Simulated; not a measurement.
## Single-point calculation of RaF$_{4}$ (part 2 of 3)

RaF$_{4}$ (slab, 5 atoms in the cell); DFT r2SCAN, scalar-relativistic, plane waves, PAW, no spin polarisation; cutoff 600 eV, 6×6×1 k-mesh, Gaussian smearing of 0.05 eV. It belongs to a series of runs on one base structure; here: (0 0 1) slab cut from the bulk.

Geometry of the input (Å; fractional positions):
```
4.3449  0.0000  0.0000
-2.1724  3.7628  0.0000
0.0000  0.0000  26.0883
F  0.3333  0.6667  0.2875
F  0.6667  0.3333  0.4631
Ra 0.0000  0.0000  0.5000
F  0.3333  0.6667  0.5369
F  0.6667  0.3333  0.7125
```

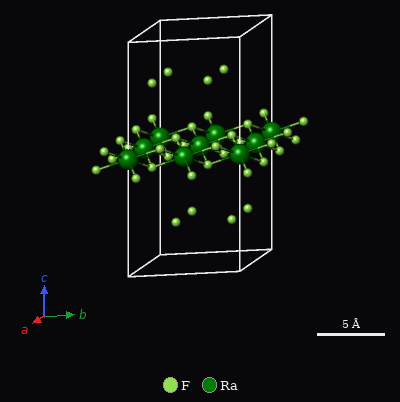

Figure 1. The structure (ball-and-stick view of the 2 × 2 repeat of the cell, with the vacuum cut short, seen slightly off an axis; bonded neighbours outside the cell are drawn too).

Output, continued
```
SCF iter   1: F=—  HF=-18604.802923 eV  |F-HF|=—  |Δ(HF+E_count)|=         —  Δρ=4.26e-2  dr2=8.70e0  dr2_τ=4.76e-1  ethr=3.10e-3  p=-0.000 e·Å  D=-6.79e-15 V/Å  ΔV_dip=0.00 eV  dr2_dipole=3.34e-8  V_vac-E_F(+/−)=11.74/11.74 eV  ⟨swp⟩=12.6  Hψ=1242  notcnv=0
efield: sawtooth ramp at fractional position 0.9800 (placed from the atoms, in the widest stretch of the axis that holds none; the zero of the levels goes with the place), width 0.0400; the density the first Hamiltonian is built on has a dipole p = -0.000 e·Å; the dipole correction subtracts the counter field D = -6.79e-15 V/Å, which shifts the + side's vacuum level by +0.00 eV against the − side's; the planar-averaged density in the ramp window peaks in size at 9.7e-8 e/Å³
preconditioner: auto → LDOS  [insulator: Δε(μ)=7.761 eV  Ē_g=12.361 eV  σ=0.050 eV  W_gap=0.54  n_scr=56 (ndim 8)  ℏωp=9.5 eV  f_vac=0.684  D(μ)=75.43/eV (n_scr^D=1258)  ε∞_Penn≈1.6  β→1.0]
SCF iter   2: F=—  HF=-18629.759733 eV  |F-HF|=—  |Δ(HF+E_count)|=    2.50e1  Δρ=1.63e-1  dr2=1.45e2  dr2_τ=5.80e0  ethr=3.10e-3  p=-0.000 e·Å  D=-6.90e-6 V/Å  ΔV_dip=0.00 eV  dr2_dipole=7.16e-9  V_vac-E_F(+/−)=2.61/2.61 eV  ⟨swp⟩=6.3  Hψ=613  notcnv=0  recentre
SCF iter   3: F=—  HF=-18603.695451 eV  |F-HF|=—  |Δ(HF+E_count)|=    2.61e1  Δρ=2.84e-2  dr2=4.51e0  dr2_τ=1.15e-1  ethr=3.10e-3  p=-0.000 e·Å  D=-2.14e-5 V/Å  ΔV_dip=0.00 eV  dr2_dipole=7.61e-3  V_vac-E_F(+/−)=10.96/10.96 eV  ⟨swp⟩=5.1  Hψ=661  notcnv=0
SCF iter   4: F=—  HF=-18602.946541 eV  |F-HF|=—  |Δ(HF+E_count)|=   7.49e-1  Δρ=1.40e-2  dr2=1.64e0  dr2_τ=3.90e-2  ethr=3.10e-3  p=-0.000 e·Å  D=-4.53e-6 V/Å  ΔV_dip=0.00 eV  dr2_dipole=6.70e-3  V_vac-E_F(+/−)=10.89/10.89 eV  ⟨swp⟩=3.3  Hψ=446  notcnv=0
SCF iter   5: F=—  HF=-18602.981532 eV  |F-HF|=—  |Δ(HF+E_count)|=   3.50e-2  Δρ=6.73e-2  dr2=5.67e1  dr2_τ=9.79e-1  ethr=3.10e-3  p=0.000 e·Å  D=2.72e-5 V/Å  ΔV_dip=-0.00 eV  dr2_dipole=1.74e-8  V_vac-E_F(+/−)=11.11/11.12 eV  ⟨swp⟩=3.1  Hψ=376  notcnv=0  recentre
SCF iter   6: F=—  HF=-18602.919453 eV  |F-HF|=—  |Δ(HF+E_count)|=   6.21e-2  Δρ=5.48e-2  dr2=4.55e1  dr2_τ=6.40e-1  ethr=3.10e-3  p=0.016 e·Å  D=6.59e-3 V/Å  ΔV_dip=-0.17 eV  dr2_dipole=2.61e1  V_vac-E_F(+/−)=10.92/11.09 eV  ⟨swp⟩=4.0  Hψ=328  notcnv=0
SCF iter   7: F=—  HF=-18602.972185 eV  |F-HF|=—  |Δ(HF+E_count)|=   5.27e-2  Δρ=5.38e-2  dr2=4.55e1  dr2_τ=6.60e-1  ethr=3.10e-3  p=-0.016 e·Å  D=-6.91e-3 V/Å  ΔV_dip=0.18 eV  dr2_dipole=2.62e1  V_vac-E_F(+/−)=11.02/10.84 eV  ⟨swp⟩=2.0  Hψ=285  notcnv=0
SCF iter   8: F=—  HF=-18602.817876 eV  |F-HF|=—  |Δ(HF+E_count)|=   1.54e-1  Δρ=4.73e-2  dr2=3.67e1  dr2_τ=3.12e-1  ethr=3.10e-3  p=-0.005 e·Å  D=-2.32e-3 V/Å  ΔV_dip=0.06 eV  dr2_dipole=2.11e1  V_vac-E_F(+/−)=11.07/11.01 eV  ⟨swp⟩=2.9  Hψ=259  notcnv=0
SCF iter   9: F=—  HF=-18602.750612 eV  |F-HF|=—  |Δ(HF+E_count)|=   6.73e-2  Δρ=4.18e-2  dr2=2.79e1  dr2_τ=5.02e-1  ethr=3.10e-3  p=0.005 e·Å  D=2.23e-3 V/Å  ΔV_dip=-0.06 eV  dr2_dipole=1.60e1  V_vac-E_F(+/−)=11.07/11.13 eV  ⟨swp⟩=2.0  Hψ=277  notcnv=0
SCF iter  10: F=—  HF=-18602.733002 eV  |F-HF|=—  |Δ(HF+E_count)|=   1.76e-2  Δρ=3.66e-2  dr2=2.14e1  dr2_τ=1.55e-1  ethr=3.10e-3  p=0.003 e·Å  D=1.38e-3 V/Å  ΔV_dip=-0.04 eV  dr2_dipole=1.21e1  V_vac-E_F(+/−)=11.09/11.13 eV  ⟨swp⟩=1.0  Hψ=211  notcnv=0
SCF iter  11: F=—  HF=-18602.691511 eV  |F-HF|=—  |Δ(HF+E_count)|=   4.15e-2  Δρ=3.38e-2  dr2=1.83e1  dr2_τ=3.36e-1  ethr=3.10e-3  p=-0.003 e·Å  D=-1.39e-3 V/Å  ΔV_dip=0.04 eV  dr2_dipole=1.02e1  V_vac-E_F(+/−)=11.14/11.11 eV  ⟨swp⟩=1.0  Hψ=203  notcnv=0
SCF iter  12: F=—  HF=-18602.693899 eV  |F-HF|=—  |Δ(HF+E_count)|=   2.39e-3  Δρ=4.59e-2  dr2=3.41e1  dr2_τ=2.98e-1  ethr=3.10e-3  p=-0.004 e·Å  D=-1.80e-3 V/Å  ΔV_dip=0.05 eV  dr2_dipole=1.96e1  V_vac-E_F(+/−)=11.16/11.11 eV  ⟨swp⟩=1.0  Hψ=203  notcnv=0
SCF iter  13: F=—  HF=-18602.589941 eV  |F-HF|=—  |Δ(HF+E_count)|=   1.04e-1  Δρ=1.58e-2  dr2=3.84e0  dr2_τ=1.10e-1  ethr=3.10e-3  p=0.001 e·Å  D=6.29e-4 V/Å  ΔV_dip=-0.02 eV  dr2_dipole=1.79e0  V_vac-E_F(+/−)=11.18/11.20 eV  ⟨swp⟩=1.0  Hψ=259  notcnv=0
SCF iter  14: F=—  HF=-18602.585791 eV  |F-HF|=—  |Δ(HF+E_count)|=   4.15e-3  Δρ=5.26e-2  dr2=4.49e1  dr2_τ=5.43e-1  ethr=3.10e-3  p=0.018 e·Å  D=7.46e-3 V/Å  ΔV_dip=-0.19 eV  dr2_dipole=2.62e1  V_vac-E_F(+/−)=11.16/11.35 eV  ⟨swp⟩=3.0  Hψ=226  notcnv=0  recentre
SCF iter  15: F=—  HF=-18602.642875 eV  |F-HF|=—  |Δ(HF+E_count)|=   5.71e-2  Δρ=5.26e-2  dr2=4.49e1  dr2_τ=5.82e-1  ethr=3.10e-3  p=0.016 e·Å  D=6.91e-3 V/Å  ΔV_dip=-0.18 eV  dr2_dipole=2.62e1  V_vac-E_F(+/−)=11.09/11.27 eV  ⟨swp⟩=1.3  Hψ=261  notcnv=0
SCF iter  16: F=—  HF=-18602.723085 eV  |F-HF|=—  |Δ(HF+E_count)|=   8.02e-2  Δρ=5.29e-2  dr2=4.50e1  dr2_τ=5.62e-1  ethr=3.10e-3  p=0.029 e·Å  D=1.22e-2 V/Å  ΔV_dip=-0.32 eV  dr2_dipole=2.62e1  V_vac-E_F(+/−)=11.05/11.37 eV  ⟨swp⟩=1.1  Hψ=204  notcnv=0
SCF iter  17: F=—  HF=-18603.924697 eV  |F-HF|=—  |Δ(HF+E_count)|=    1.20e0  Δρ=7.02e-2  dr2=5.90e1  dr2_τ=1.13e0  ethr=3.10e-3  p=0.037 e·Å  D=1.56e-2 V/Å  ΔV_dip=-0.41 eV  dr2_dipole=3.63e-3  V_vac-E_F(+/−)=10.57/10.97 eV  ⟨swp⟩=2.0  Hψ=280  notcnv=0
SCF iter  18: F=—  HF=-18602.600295 eV  |F-HF|=—  |Δ(HF+E_count)|=    1.32e0  Δρ=5.23e-2  dr2=4.44e1  dr2_τ=6.24e-1  ethr=3.10e-3  p=0.009 e·Å  D=3.81e-3 V/Å  ΔV_dip=-0.10 eV  dr2_dipole=2.58e1  V_vac-E_F(+/−)=11.17/11.27 eV  ⟨swp⟩=3.4  Hψ=293  notcnv=0
SCF iter  19: F=—  HF=-18602.509035 eV  |F-HF|=—  |Δ(HF+E_count)|=   9.13e-2  Δρ=4.42e-2  dr2=2.73e1  dr2_τ=4.59e-1  ethr=3.10e-3  p=-0.013 e·Å  D=-5.35e-3 V/Å  ΔV_dip=0.14 eV  dr2_dipole=1.49e1  V_vac-E_F(+/−)=11.31/11.17 eV  ⟨swp⟩=2.3  Hψ=280  notcnv=0
SCF iter  20: F=—  HF=-18602.442090 eV  |F-HF|=—  |Δ(HF+E_count)|=   6.69e-2  Δρ=4.99e-2  dr2=4.01e1  dr2_τ=4.04e-1  ethr=3.10e-3  p=-0.004 e·Å  D=-1.52e-3 V/Å  ΔV_dip=0.04 eV  dr2_dipole=2.34e1  V_vac-E_F(+/−)=11.30/11.26 eV  ⟨swp⟩=2.0  Hψ=271  notcnv=0
SCF iter  21: F=—  HF=-18602.425206 eV  |F-HF|=—  |Δ(HF+E_count)|=   1.69e-2  Δρ=3.04e-2  dr2=1.51e1  dr2_τ=3.14e-1  ethr=3.10e-3  p=0.004 e·Å  D=1.87e-3 V/Å  ΔV_dip=-0.05 eV  dr2_dipole=8.61e0  V_vac-E_F(+/−)=11.28/11.32 eV  ⟨swp⟩=1.7  Hψ=208  notcnv=0
SCF iter  22: F=-18590.038726 eV  HF=-18602.429016 eV  |F-HF|=1.24e1  |Δ(HF+E_count)|=   3.81e-3  Δρ=2.22e-2  dr2=8.09e0  dr2_τ=5.11e-2  ethr=3.10e-3  p=0.003 e·Å  D=1.17e-3 V/Å  ΔV_dip=-0.03 eV  dr2_dipole=4.46e0  V_vac-E_F(+/−)=11.28/11.31 eV  ⟨swp⟩=1.0  Hψ=231  notcnv=0
SCF iter  23: F=-18563.079333 eV  HF=-18602.428721 eV  |F-HF|=3.93e1  |Δ(HF+E_count)|=   2.95e-4  Δρ=3.96e-2  dr2=2.52e1  dr2_τ=4.05e-1  ethr=3.10e-3  p=-0.003 e·Å  D=-1.20e-3 V/Å  ΔV_dip=0.03 eV  dr2_dipole=1.46e1  V_vac-E_F(+/−)=11.31/11.28 eV  ⟨swp⟩=1.0  Hψ=231  notcnv=0  recentre
SCF iter  24: F=-18588.789223 eV  HF=-18602.403882 eV  |F-HF|=1.36e1  |Δ(HF+E_count)|=   2.48e-2  Δρ=2.37e-2  dr2=8.87e0  dr2_τ=1.42e-1  ethr=3.10e-3  p=-0.001 e·Å  D=-2.41e-4 V/Å  ΔV_dip=0.01 eV  dr2_dipole=4.92e0  V_vac-E_F(+/−)=11.32/11.31 eV  ⟨swp⟩=1.1  Hψ=288  notcnv=0
SCF iter  25: F=-18600.342210 eV  HF=-18602.390100 eV  |F-HF|=2.05e0  |Δ(HF+E_count)|=   1.38e-2  Δρ=1.46e-2  dr2=1.58e0  dr2_τ=1.59e-2  ethr=3.10e-3  p=0.001 e·Å  D=4.90e-4 V/Å  ΔV_dip=-0.01 eV  dr2_dipole=5.60e-1  V_vac-E_F(+/−)=11.31/11.33 eV  ⟨swp⟩=1.0  Hψ=231  notcnv=0
SCF iter  26: F=-18588.483018 eV  HF=-18602.373462 eV  |F-HF|=1.39e1  |Δ(HF+E_count)|=   1.66e-2  Δρ=2.49e-2  dr2=9.07e0  dr2_τ=1.14e-1  ethr=3.10e-3  p=-0.001 e·Å  D=-3.04e-4 V/Å  ΔV_dip=0.01 eV  dr2_dipole=5.03e0  V_vac-E_F(+/−)=11.33/11.32 eV  ⟨swp⟩=1.0  Hψ=231  notcnv=0  recentre
SCF iter  27: F=-18570.985521 eV  HF=-18602.374155 eV  |F-HF|=3.14e1  |Δ(HF+E_count)|=   6.93e-4  Δρ=3.54e-2  dr2=2.02e1  dr2_τ=2.71e-1  ethr=3.10e-3  p=-0.002 e·Å  D=-6.91e-4 V/Å  ΔV_dip=0.02 eV  dr2_dipole=1.16e1  V_vac-E_F(+/−)=11.34/11.32 eV  ⟨swp⟩=1.0  Hψ=239  notcnv=0
SCF iter  28: F=-18602.222713 eV  HF=-18602.346373 eV  |F-HF|=1.24e-1  |Δ(HF+E_count)|=   2.78e-2  Δρ=4.47e-3  dr2=1.22e-1  dr2_τ=1.19e-2  ethr=3.10e-3  p=0.002 e·Å  D=6.86e-4 V/Å  ΔV_dip=-0.02 eV  dr2_dipole=1.09e-2  V_vac-E_F(+/−)=11.34/11.36 eV  ⟨swp⟩=1.0  Hψ=279  notcnv=0
SCF iter  29: F=-18601.883222 eV  HF=-18602.360805 eV  |F-HF|=4.78e-1  |Δ(HF+E_count)|=   1.44e-2  Δρ=6.16e-3  dr2=4.86e-1  dr2_τ=8.44e-3  ethr=2.53e-4  p=0.001 e·Å  D=6.16e-4 V/Å  ΔV_dip=-0.02 eV  dr2_dipole=4.19e-3  V_vac-E_F(+/−)=11.33/11.35 eV  ⟨swp⟩=1.1  Hψ=233  notcnv=0
SCF iter  30: F=-18601.404150 eV  HF=-18602.348983 eV  |F-HF|=9.45e-1  |Δ(HF+E_count)|=   1.18e-2  Δρ=8.57e-3  dr2=9.46e-1  dr2_τ=1.68e-2  ethr=2.53e-4  p=0.001 e·Å  D=6.36e-4 V/Å  ΔV_dip=-0.02 eV  dr2_dipole=2.27e-2  V_vac-E_F(+/−)=11.34/11.36 eV  ⟨swp⟩=1.6  Hψ=243  notcnv=0
SCF iter  31: F=-18602.001432 eV  HF=-18602.346966 eV  |F-HF|=3.46e-1  |Δ(HF+E_count)|=   2.02e-3  Δρ=5.09e-3  dr2=3.38e-1  dr2_τ=2.81e-3  ethr=2.53e-4  p=0.001 e·Å  D=5.94e-4 V/Å  ΔV_dip=-0.02 eV  dr2_dipole=1.58e-2  V_vac-E_F(+/−)=11.35/11.36 eV  ⟨swp⟩=1.0  Hψ=279  notcnv=0
SCF iter  32: F=-18602.334957 eV  HF=-18602.345792 eV  |F-HF|=1.08e-2  |Δ(HF+E_count)|=   1.17e-3  Δρ=9.32e-4  dr2=1.11e-2  dr2_τ=4.74e-4  ethr=2.53e-4  p=0.001 e·Å  D=5.00e-4 V/Å  ΔV_dip=-0.01 eV  dr2_dipole=4.38e-5  V_vac-E_F(+/−)=11.35/11.36 eV  ⟨swp⟩=1.0  Hψ=231  notcnv=0
SCF iter  33: F=-18601.300358 eV  HF=-18602.349370 eV  |F-HF|=1.05e0  |Δ(HF+E_count)|=   3.58e-3  Δρ=9.14e-3  dr2=1.08e0  dr2_τ=1.83e-2  ethr=2.31e-5  p=0.001 e·Å  D=4.42e-4 V/Å  ΔV_dip=-0.01 eV  dr2_dipole=5.44e-4  V_vac-E_F(+/−)=11.35/11.36 eV  ⟨swp⟩=1.0  Hψ=231  notcnv=0
SCF iter  34: F=-18602.320797 eV  HF=-18602.345858 eV  |F-HF|=2.51e-2  |Δ(HF+E_count)|=   3.51e-3  Δρ=1.41e-3  dr2=2.54e-2  dr2_τ=1.91e-3  ethr=2.31e-5  p=0.001 e·Å  D=4.47e-4 V/Å  ΔV_dip=-0.01 eV  dr2_dipole=3.84e-4  V_vac-E_F(+/−)=11.35/11.36 eV  ⟨swp⟩=1.0  Hψ=231  notcnv=0
SCF iter  35: F=-18602.267083 eV  HF=-18602.346295 eV  |F-HF|=7.92e-2  |Δ(HF+E_count)|=   4.37e-4  Δρ=2.51e-3  dr2=8.12e-2  dr2_τ=1.08e-3  ethr=2.31e-5  p=0.001 e·Å  D=3.88e-4 V/Å  ΔV_dip=-0.01 eV  dr2_dipole=6.78e-5  V_vac-E_F(+/−)=11.35/11.36 eV  ⟨swp⟩=1.0  Hψ=231  notcnv=0  recentre
SCF iter  36: F=-18602.299179 eV  HF=-18602.346048 eV  |F-HF|=4.69e-2  |Δ(HF+E_count)|=   2.47e-4  Δρ=1.94e-3  dr2=4.79e-2  dr2_τ=6.92e-4  ethr=2.31e-5  p=0.001 e·Å  D=3.44e-4 V/Å  ΔV_dip=-0.01 eV  dr2_dipole=1.36e-4  V_vac-E_F(+/−)=11.35/11.36 eV  ⟨swp⟩=1.0  Hψ=231  notcnv=0
SCF iter  37: F=-18602.340863 eV  HF=-18602.345772 eV  |F-HF|=4.91e-3  |Δ(HF+E_count)|=   2.76e-4  Δρ=6.35e-4  dr2=5.04e-3  dr2_τ=6.48e-5  ethr=2.31e-5  p=0.001 e·Å  D=3.30e-4 V/Å  ΔV_dip=-0.01 eV  dr2_dipole=3.41e-6  V_vac-E_F(+/−)=11.35/11.36 eV  ⟨swp⟩=1.0  Hψ=231  notcnv=0
SCF iter  38: F=-18602.345676 eV  HF=-18602.345743 eV  |F-HF|=6.73e-5  |Δ(HF+E_count)|=   2.91e-5  Δρ=1.26e-4  dr2=6.22e-5  dr2_τ=1.48e-6  ethr=1.05e-5  p=0.001 e·Å  D=2.60e-4 V/Å  ΔV_dip=-0.01 eV  dr2_dipole=1.63e-5  V_vac-E_F(+/−)=11.35/11.36 eV  ⟨swp⟩=1.0  Hψ=231  notcnv=0
SCF iter  39: F=-18602.345818 eV  HF=-18602.345937 eV  |F-HF|=1.19e-4  |Δ(HF+E_count)|=   1.93e-4  Δρ=4.37e-4  dr2=2.15e-4  dr2_τ=8.42e-6  ethr=1.30e-7  p=0.000 e·Å  D=2.08e-4 V/Å  ΔV_dip=-0.01 eV  dr2_dipole=1.21e-5  V_vac-E_F(+/−)=11.35/11.36 eV  ⟨swp⟩=1.0  Hψ=203  notcnv=0
SCF iter  40: F=-18602.345770 eV  HF=-18602.345932 eV  |F-HF|=1.62e-4  |Δ(HF+E_count)|=   4.82e-6  Δρ=1.18e-4  dr2=1.20e-4  dr2_τ=1.96e-6  ethr=1.30e-7  p=0.000 e·Å  D=1.96e-4 V/Å  ΔV_dip=-0.01 eV  dr2_dipole=4.88e-5  V_vac-E_F(+/−)=11.35/11.36 eV  ⟨swp⟩=1.0  Hψ=203  notcnv=0
SCF iter  41: F=-18602.345496 eV  HF=-18602.345936 eV  |F-HF|=4.39e-4  |Δ(HF+E_count)|=   4.12e-6  Δρ=3.07e-4  dr2=4.82e-4  dr2_τ=9.56e-6  ethr=1.30e-7  p=0.000 e·Å  D=1.12e-4 V/Å  ΔV_dip=-0.00 eV  dr2_dipole=3.49e-6  V_vac-E_F(+/−)=11.35/11.36 eV  ⟨swp⟩=1.0  Hψ=203  notcnv=0  recentre
SCF iter  42: F=-18602.345785 eV  HF=-18602.345932 eV  |F-HF|=1.47e-4  |Δ(HF+E_count)|=   3.78e-6  Δρ=9.76e-5  dr2=1.23e-4  dr2_τ=1.45e-6  ethr=1.30e-7  p=0.000 e·Å  D=9.60e-5 V/Å  ΔV_dip=-0.00 eV  dr2_dipole=2.68e-5  V_vac-E_F(+/−)=11.35/11.36 eV  ⟨swp⟩=1.0  Hψ=203  notcnv=0
SCF iter  43: F=-18602.345921 eV  HF=-18602.345932 eV  |F-HF|=1.05e-5  |Δ(HF+E_count)|=   4.49e-7  Δρ=7.09e-5  dr2=1.02e-5  dr2_τ=4.64e-7  ethr=1.30e-7  p=0.000 e·Å  D=1.36e-5 V/Å  ΔV_dip=-0.00 eV  dr2_dipole=3.21e-6  V_vac-E_F(+/−)=11.36/11.36 eV  ⟨swp⟩=1.0  Hψ=203  notcnv=0
SCF iter  44: F=-18602.345921 eV  HF=-18602.345932 eV  |F-HF|=1.09e-5  |Δ(HF+E_count)|=   1.17e-7  Δρ=4.03e-5  dr2=1.16e-5  dr2_τ=3.34e-7  ethr=2.12e-8  p=0.000 e·Å  D=9.68e-6 V/Å  ΔV_dip=-0.00 eV  dr2_dipole=5.58e-8  V_vac-E_F(+/−)=11.36/11.36 eV  ⟨swp⟩=1.0  Hψ=203  notcnv=0
SCF iter  45: F=-18602.345926 eV  HF=-18602.345932 eV  |F-HF|=5.56e-6  |Δ(HF+E_count)|=   8.53e-8  Δρ=1.91e-5  dr2=4.26e-6  dr2_τ=7.03e-8  ethr=2.12e-8  p=0.000 e·Å  D=7.04e-6 V/Å  ΔV_dip=-0.00 eV  dr2_dipole=1.44e-6  V_vac-E_F(+/−)=11.36/11.36 eV  ⟨swp⟩=1.0  Hψ=203  notcnv=0
SCF iter  46: F=-18602.345927 eV  HF=-18602.345932 eV  |F-HF|=5.00e-6  |Δ(HF+E_count)|=   1.06e-8  Δρ=1.67e-5  dr2=3.33e-6  dr2_τ=3.85e-8  ethr=8.88e-9  p=0.000 e·Å  D=3.84e-6 V/Å  ΔV_dip=-0.00 eV  dr2_dipole=1.78e-6  V_vac-E_F(+/−)=11.36/11.36 eV  ⟨swp⟩=1.0  Hψ=203  notcnv=0
SCF iter  47: F=-18602.345931 eV  HF=-18602.345932 eV  |F-HF|=2.74e-7  |Δ(HF+E_count)|=   1.11e-8  Δρ=1.99e-5  dr2=4.65e-7  dr2_τ=1.56e-8  ethr=6.95e-9  p=0.000 e·Å  D=1.94e-6 V/Å  ΔV_dip=-0.00 eV  dr2_dipole=3.80e-8  V_vac-E_F(+/−)=11.36/11.36 eV  ⟨swp⟩=1.0  Hψ=203  notcnv=0
SCF iter  48: F=-18602.345931 eV  HF=-18602.345932 eV  |F-HF|=2.65e-7  |Δ(HF+E_count)|=   6.53e-9  Δρ=9.47e-6  dr2=2.29e-7  dr2_τ=8.46e-9  ethr=9.70e-10  p=0.000 e·Å  D=3.07e-6 V/Å  ΔV_dip=-0.00 eV  dr2_dipole=8.60e-8  V_vac-E_F(+/−)=11.36/11.36 eV  ⟨swp⟩=1.0  Hψ=203  notcnv=0
SCF iter  49: F=-18602.345932 eV  HF=-18602.345932 eV  |F-HF|=1.35e-8  |Δ(HF+E_count)|=   1.00e-9  Δρ=6.21e-6  dr2=3.63e-8  dr2_τ=5.21e-9  ethr=2.08e-10  p=0.000 e·Å  D=2.80e-6 V/Å  ΔV_dip=-0.00 eV  dr2_dipole=9.60e-10  V_vac-E_F(+/−)=11.36/11.36 eV  ⟨swp⟩=8.0  Hψ=1423  notcnv=0
SCF 1 converged in 49 iterations: F = -18602.345932 eV  dr2 = 3.63e-8
  greatest PAW one-centre occupation: 0.994 electrons in one spin orbital (limit 2), on the Ra atom at site 2 (counted from 0), in its partial waves of l = 2
```

Cost: the r2SCAN single point behind this (5 atoms in its input) took 72 s of wall time on 2 threads of Arm Neoverse V2, with a peak memory of 2.6 GiB. Launch command: `dft run input.yaml --threads 2 --pin off --max-ram 5632MiB --backend cpu --events-out ev --progress --plain --runs-dir out`. The host was shared with other jobs. The program was a development build.
